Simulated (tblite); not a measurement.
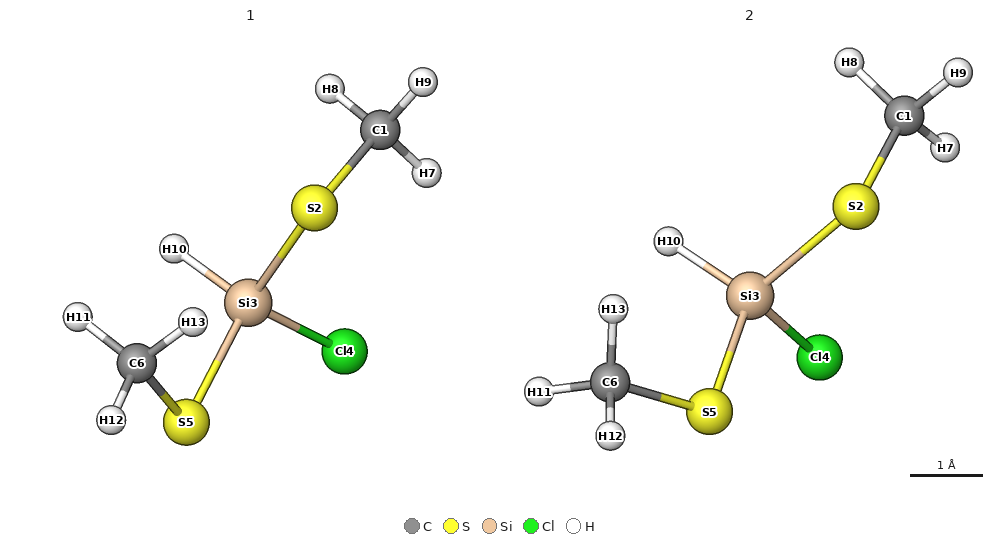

Two geometries of C$_{2}$H$_{7}$ClS$_{2}$Si, drawn at one scale. One is the start of a relaxation, the other its converged end. A ball-and-stick model, seen from a free direction.

Theory: GFN2-xTB geometry optimisation, gas phase in tblite 0.8.0. 

Which one is relaxed?

Answer. Structure 1 is the relaxed one. H11 moves most after the best rigid fit: 1.17 Å. Largest moves by element: H 1.17 Å, S 0.64 Å, C 0.45 Å, Cl 0.36 Å, Si 0.23 Å. Near-neighbour distances that change, for instance: Si3–Cl4 2.101 → 2.011 Å, C1–H9 1.120 → 1.085 Å, C1–H8 1.113 → 1.085 Å, C1–H7 1.112 → 1.085 Å. Among the angles between lasting bonds that change: C1–S2–Si3 112.5° → 99.7°, Si3–S5–C6 113.1° → 101.1°, H8–C1–H9 104.5° → 110.1°. Among other motions, groups turn about Si3–S5 by about 45°. Over 109 geometry steps the energy falls by 0.465 eV. Cost: 1.5 s on 1 thread of Arm Neoverse N1 (shared host).
